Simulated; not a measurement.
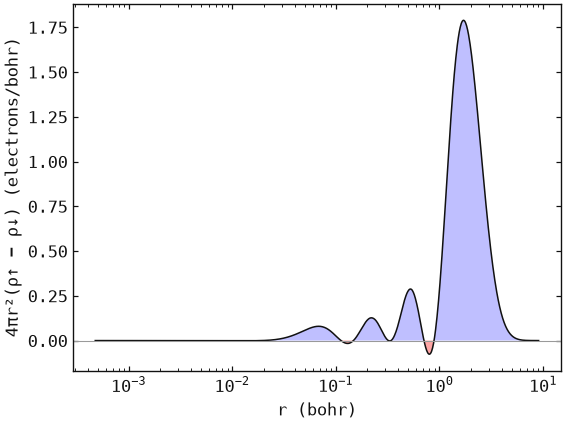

The Sg⁺ ion; electrons: [Rn] 5f14 6d3 7s2 (high spin). The calculation used the in-house radial solver at this level: scalar-relativistic Kohn-Sham, BLYP, spin-polarised, spherical densities, point nucleus.

```
Z 106
configuration [Rn] 5f14 6d3 7s2
relativity scalar-relativistic
functional b88,lyp
spin polarised
nucleus point
c 137.035999084
```

The plot shows the radial spin density.

Describe it and give its main numbers.

The curve integrates to 3 unpaired electrons, held by 6d (+3). Its largest value, 1.79 electrons/bohr, lies near r = 1.7 bohr. Regions of the opposite sign hold 0.0094 electrons in all, from the polarisation of filled shells.

Run time: the run behind this took 0.6 s (wall time) on one thread (processor not recorded).
